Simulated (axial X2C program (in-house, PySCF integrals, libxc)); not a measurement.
# Relativistic diatomic calculation for RfF

- system: RfF, single determinant with M_S = 1/2 and |Λ| = 2.
- method: BLYP, spin-free X2C-1e, Rf dyall-cv3z, F dyall-av3z (cores contracted) (axial X2C program (in-house, PySCF integrals, libxc))

Input:
```
{"zs": [104, 9], "q": 0, "bas": ["dyall-cv3z", "dyall-av3z"], "levels": ["PBE0", "HF", "BLYP"], "cc": true, "r0": 2.21, "thr": -1.0, "nmax": 90, "npts": 10, "nst": 2, "ntry": 6}
```

The line is the task of a batch: nuclear charges, charge, bases, the levels to run, a first guess of the distance and further settings. This report covers BLYP without spin-orbit coupling. The log is that of the reference distance 1.927 Å.

Launched within a batch (the task file carries these settings):
```bash
python <driver script> task.json out
```

Output:
```
spin-free X2C-1e  BLYP
basis functions 276  fitting functions 1237  grid points 5077
iter        total energy     max residual
   1     -38632.521285127     6.49e-01
   2     -38632.529693899     1.53e-02
   3     -38632.531545671     6.15e-02
   4     -38632.531753885     6.17e-03
   5     -38632.531891132     3.31e-02
   6     -38632.532064673     7.51e-03
   7     -38632.532072042     1.75e-03
   8     -38632.532077828     2.34e-03
   9     -38632.532079317     3.01e-04
  10     -38632.532079443     9.08e-05
  11     -38632.532079446     3.00e-05
  12     -38632.532079446     1.15e-06
converged
one-electron -52717.75392043  Coulomb 14458.39246082  exact exchange 0.00000000  xc functional -630.20739691  nuclear repulsion 257.03677707
```

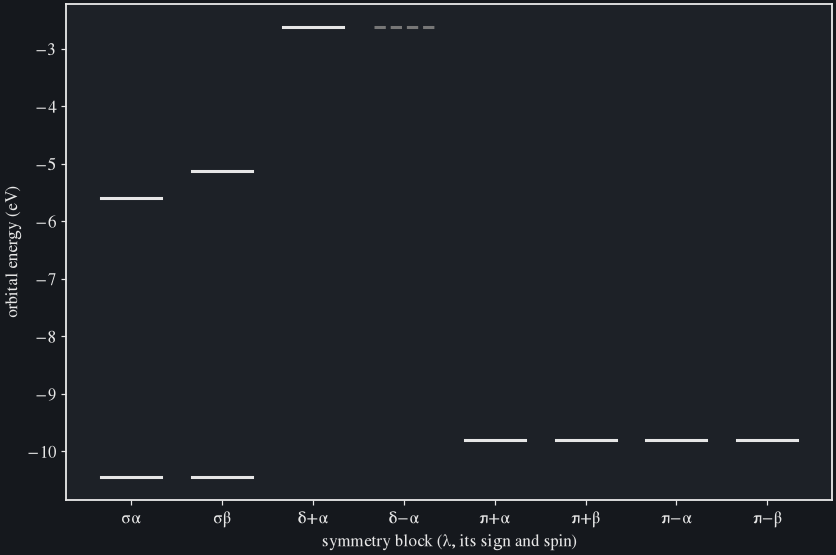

Figure 1. Orbital energies near the frontier at 1.93 Å, filled (solid) and empty (dashed); a label such as π−α means λ = −1 and α spin. The highest filled orbital (δ+α; 99 % Rf d) lies at −2.62 eV, the lowest empty one (δ−α; 99 % Rf d) at −2.62 eV.

Outcome:

- outcome: not converged in a step after the SCF shown
- largest ⟨S²⟩ along the curve: 0.76
- hardware: 1 thread of INTEL XEON PLATINUM @ 2.30GHz (Emerald Rapids), 24 GiB of memory available, shared host
- wall time: 4.3 s
- peak memory: 0.76 GiB

Diagnosis:

The SCF whose log is shown converged, but a later step did not. The run therefore gave no full result.
